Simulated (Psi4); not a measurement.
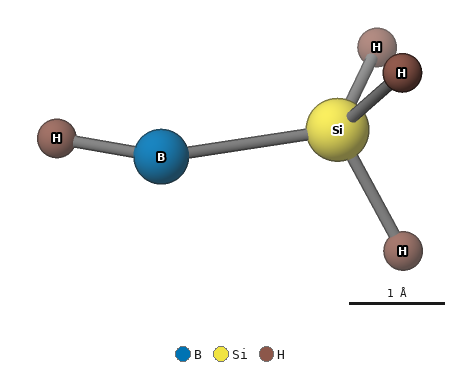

*The structure as given in the input (ball-and-stick view, seen at a tilt).*

Bond lengths as drawn: B–H 1.16 Å, B–Si 1.91 Å and H–Si 1.48 Å.

# Property calculation, with input and output: BSiH$_{4}$ (part 1 of 2)

The run: property calculation of BSiH$_{4}$, multiplicity 2, SMILES [BH][SiH3]. Method and program: HF/def2-QZVP, UHF (Psi4 1.11).

The geometry comes from this level: GFN2-xTB.

Input (job.py)
```python
import psi4

psi4.set_memory(1600000000)
psi4.set_num_threads(1)
psi4.set_output_file('run.log', False)

mol = psi4.geometry("""
0 2
B      1.77352687    -1.56862386     1.23100539
Si    -0.50780720     0.71507237    -0.37475159
H      2.28069156    -3.63065521     1.75665161
H     -2.85626435    -0.26157589    -1.54993447
H      0.74207655     2.08383879    -2.45826913
H     -1.43222343     2.66192491     1.39529818
units bohr
symmetry c1
""")

psi4.set_options(dict(basis='def2-QZVP', reference='uhf', puream=True, scf_type='df', maxiter=150))

E, wfn = psi4.energy('hf', return_wfn=True)
psi4.oeprop(wfn, 'DIPOLE', 'QUADRUPOLE', 'MULLIKEN_CHARGES', 'LOWDIN_CHARGES', title='HF')
print(f'total energy {E:.8f} hartree = {E * 27.211386:.5f} eV')
for k, v in sorted(psi4.core.scalar_variables().items()):
    print(f'{k:45s} {v:18.10f}')
```

Machine: 1 thread of Intel Xeon (Sapphire Rapids), 64 GiB of memory available, shared host.

Launch command:
```bash
python job.py
```

The program's output
```
h
    h
    h

    -----------------------------------------------------------------------

    Memory:     1.5 GiB
    Threads:    1
                ecpint, einsums, f̶o̶r̶t̶e̶, gauxc, gcp, g̶d̶m̶a̶, geometric, g̶p̶u̶_̶d̶f̶c̶c̶,
                i̶n̶t̶e̶g̶r̶a̶t̶o̶r̶x̶x̶, i̶p̶i̶, libefp, m̶d̶i̶, m̶p̶2̶d̶, m̶r̶c̶c̶, ooo,
                o̶p̶e̶n̶f̶e̶r̶m̶i̶o̶n̶p̶s̶i̶4̶, pcmsolver, p̶s̶i̶4̶f̶o̶c̶k̶c̶i̶, p̶s̶i̶x̶a̶s̶,
                p̶y̶e̶i̶n̶s̶u̶m̶s̶, r̶e̶s̶p̶, s̶i̶m̶i̶n̶t̶, s̶n̶s̶m̶p̶2̶,
                v̶2̶r̶d̶m̶_̶c̶a̶s̶s̶c̶f̶

   => Loading Basis Set <=

    Name: DEF2-QZVP
    Role: ORBITAL
    Keyword: BASIS

         ---------------------------------------------------------
                                   SCF
                              UHF Reference
                        1 Threads,   1525 MiB Core
         ---------------------------------------------------------

  ==> Geometry <==

    Molecular point group: c1
    Full point group: C1

    Geometry (in Bohr), charge = 0, multiplicity = 2:

       Center              X                  Y                   Z               Mass
    ------------   -----------------  -----------------  -----------------  -----------------
         B            1.679546811395    -1.652224183953     1.179743441470    11.009305360000
         SI          -0.601787258605     0.631472046047    -0.426013538530    27.976926534650
         H            2.186711501395    -3.714255533953     1.705389661470     1.007825032230
         H           -2.950244408605    -0.345176213953    -1.601196418530     1.007825032230
         H            0.648096491395     2.000238466047    -2.509531078530     1.007825032230
         H           -1.526203488605     2.578324586047     1.344036231470     1.007825032230

  Running in c1 symmetry.

  Rotational constants: A =      2.91008  B =      0.40968  C =      0.40795 [cm^-1]
  Rotational constants: A =  87241.88272  B =  12281.86338  C =  12230.09617 [MHz]
  Nuclear repulsion =   43.128188477630140

  Charge       = 0
  Multiplicity = 2
  Electrons    = 23
  Nalpha       = 12
  Nbeta        = 11

  ==> Algorithm <==

  SCF Algorithm Type is DF.
  DIIS enabled.
  MOM disabled.
  Fractional occupation disabled.
  Guess Type is SAD.
  Energy threshold   = 1.00e-06
  Density threshold  = 1.00e-06
  Integral threshold = 1.00e-12

  ==> Primary Basis <==

  Basis Set: DEF2-QZVP
    Blend: DEF2-QZVP
    Number of shells: 79
    Number of basis functions: 247
    Number of Cartesian functions: 298
    Spherical Harmonics?: true
    Max angular momentum: 4

   => Loading Basis Set <=

    Name: (DEF2-QZVP AUX)
    Role: JKFIT
    Keyword: DF_BASIS_SCF

  ==> Integral Setup <==

  DFHelper Memory: AOs need 0.134 GiB; user supplied 1.118 GiB.
  SCF_SUBTYPE=INCORE selected. In-core MEM_DF algorithm will be used.
  Using in-core AOs.

  ==> MemDFJK: Density-Fitted J/K Matrices <==

    J tasked:                   Yes
    K tasked:                   Yes
    wK tasked:                   No
    Memory [MiB]:              1144
    Algorithm:                 Core
    Schwarz Cutoff:           1E-12
    Mask sparsity (%):       3.3929
    Fitting Condition:        1E-10

   => Auxiliary Basis Set <=

  Basis Set: (DEF2-QZVP AUX)
    Blend: DEF2-UNIVERSAL-JKFIT
    Number of shells: 87
    Number of basis functions: 275
    Number of Cartesian functions: 324
    Spherical Harmonics?: true
    Max angular momentum: 4

  Minimum eigenvalue in the overlap matrix is 1.0855386880E-04.
  Reciprocal condition number of the overlap matrix is 1.4011719736E-05.
    Using symmetric orthogonalization.

  ==> Pre-Iterations <==

  SCF Guess: Superposition of Atomic Densities via on-the-fly atomic UHF (no occupation information).

   -------------------------
    Irrep   Nso     Nmo
   -------------------------
     A        247     247
   -------------------------
    Total     247     247
   -------------------------

  ==> Iterations <==

                           Total Energy        Delta E     RMS |[F,P]|

   @DF-UHF iter SAD:  -315.09579652384542   -3.15096e+02   0.00000e+00
   @DF-UHF iter   1:  -315.81465056882655   -7.18854e-01   9.88670e-04 ADIIS/DIIS
   @DF-UHF iter   2:  -315.86481745059928   -5.01669e-02   3.55268e-04 ADIIS/DIIS
   @DF-UHF iter   3:  -315.87159787932734   -6.78043e-03   1.26136e-04 ADIIS/DIIS
   @DF-UHF iter   4:  -315.87373506745899   -2.13719e-03   2.70186e-05 DIIS
   @DF-UHF iter   5:  -315.87382817586746   -9.31084e-05   1.14118e-05 DIIS
   @DF-UHF iter   6:  -315.87384612851633   -1.79526e-05   5.09334e-06 DIIS
   @DF-UHF iter   7:  -315.87385029842665   -4.16991e-06   1.77442e-06 DIIS
   @DF-UHF iter   8:  -315.87385080535228   -5.06926e-07   6.16002e-07 DIIS
  Energy and wave function converged.

  ==> Post-Iterations <==

   @Spin Contamination Metric:   9.642068314E-03
   @S^2 Expected:                7.500000000E-01
   @S^2 Observed:                7.596420683E-01
   @S   Expected:                5.000000000E-01
   @S   Observed:                5.000000000E-01

    Orbital Energies [Eh]
    ---------------------

    Alpha Occupied:

       1A    -68.759676     2A     -7.639292     3A     -6.110165
       4A     -4.216760     5A     -4.216721     6A     -4.215764
       7A     -0.762095     8A     -0.652933     9A     -0.497106
      10A     -0.481623    11A     -0.471031    12A     -0.328691

    Alpha Virtual:

      13A      0.021688    14A      0.088434    15A      0.120934
      16A      0.130928    17A      0.140544    18A      0.140785
      19A      0.146066    20A      0.157577    21A      0.200087
      22A      0.215527    23A      0.223534    24A      0.271273
      25A      0.281235    26A      0.305728    27A      0.307910
      28A      0.330300    29A      0.331969    30A      0.358400
      31A      0.390920    32A      0.392808    33A      0.435319
      34A      0.493314    35A      0.509854    36A      0.530514
      37A      0.534001    38A      0.572659    39A      0.593634
      40A      0.609600    41A      0.639468    42A      0.675186
      43A      0.689441    44A      0.724903    45A      0.731914
      46A      0.738875    47A      0.767648    48A      0.782264
      49A      0.828338    50A      0.835843    51A      0.861570
      52A      0.908885    53A      0.921186    54A      0.927019
      55A      0.945996    56A      0.960445    57A      0.965056
      58A      0.996332    59A      1.027163    60A      1.057553
      61A      1.063579    62A      1.073696    63A      1.118231
      64A      1.141381    65A      1.171902    66A      1.207059
      67A      1.221550    68A      1.273188    69A      1.336246
      70A      1.363610    71A      1.377012    72A      1.389439
      73A      1.404380    74A      1.405137    75A      1.407868
      76A      1.457416    77A      1.478661    78A      1.524825
      79A      1.557233    80A      1.573712    81A      1.593787
      82A      1.640114    83A      1.648613    84A      1.716185
      85A      1.736255    86A      1.794549    87A      1.874948
      88A      1.959883    89A      1.967295    90A      1.999364
      91A      2.013551    92A      2.071878    93A      2.107672
      94A      2.123510    95A      2.211778    96A      2.213307
      97A      2.238507    98A      2.267334    99A      2.280814
     100A      2.339175   101A      2.377010   102A      2.388448
     103A      2.431019   104A      2.449786   105A      2.470994
     106A      2.508330   107A      2.526002   108A      2.529061
     109A      2.565921   110A      2.585827   111A      2.629633
     112A      2.647096   113A      2.658578   114A      2.715825
     115A      2.729437   116A      2.737241   117A      2.805036
     118A      2.851326   119A      2.874092   120A      2.904435
     121A      2.923582   122A      2.932061   123A      2.933624
     124A      2.965029   125A      3.008984   126A      3.046985
     127A      3.061165   128A      3.091078   129A      3.143741
     130A      3.163263   131A      3.296707   132A      3.327719
     133A      3.343691   134A      3.396718   135A      3.437887
     136A      3.442655   137A      3.476933   138A      3.481495
     139A      3.545449   140A      3.585070   141A      3.612502
     142A      3.658196   143A      3.679139   144A      3.685037
     145A      3.730393   146A      3.816694   147A      3.828744
     148A      3.895102   149A      3.930610   150A      3.950570
     151A      3.971021   152A      4.020898   153A      4.021926
     154A      4.039048   155A      4.069497   156A      4.105329
     157A      4.207493   158A      4.265668   159A      4.286150
     160A      4.349673   161A      4.373940   162A      4.547673
     163A      4.738862   164A      4.788608   165A      4.991443
     166A      5.101218   167A      5.176673   168A      5.270162
     169A      5.452528   170A      5.795816   171A      5.846788
     172A      5.863333   173A      6.029672   174A      6.110527
     175A      6.115752   176A      6.161153   177A      6.190821
     178A      6.237960   179A      6.254966   180A      6.257784
     181A      6.321850   182A      6.331002   183A      6.338538
     184A      6.466297   185A      6.497373   186A      6.581289
     187A      6.610985   188A      6.665434   189A      6.672430
     190A      6.689048   191A      6.836549   192A      6.880180
     193A      6.890058   194A      6.914175   195A      7.056948
     196A      7.063399   197A      7.205483   198A      7.231671
     199A      7.350575   200A      7.356105   201A      7.455290
     202A      7.457121   203A      7.476572   204A      7.537954
     205A      7.610368   206A      7.651548   207A      7.756560
     208A      8.245507   209A      8.263210   210A      8.288313
     211A      8.341967   212A      8.352147   213A      8.358148
     214A      8.484845   215A      8.488051   216A      8.503987
     217A      8.529357   218A      8.533256   219A      8.541815
     220A      8.554511   221A      8.594486   222A      8.897085
     223A      8.936658   224A      8.946800   225A      9.063585
     226A      9.069440   227A      9.121618   228A      9.140230
     229A      9.159975   230A      9.216938   231A      9.226490
     232A      9.311007   233A      9.339870   234A      9.351881
     235A      9.574583   236A      9.692115   237A      9.827704
     238A      9.867139   239A     10.194576   240A     13.207800
     241A     13.276598   242A     13.503279   243A     17.641628
     244A     20.279844   245A     59.687712   246A    104.241383
     247A    320.328449

    Beta Occupied:

       1A    -68.760085     2A     -7.623907     3A     -6.110633
       4A     -4.217250     5A     -4.216943     6A     -4.216612
       7A     -0.738483     8A     -0.619370     9A     -0.481216
      10A     -0.474646    11A     -0.459060

    Beta Virtual:
```

Cost: the Psi4 run behind this (6 atoms in its input) took 6 s of wall time on one thread of Intel Xeon Platinum 8488C (Sapphire Rapids). The machine was shared with other jobs, which can slow a run.
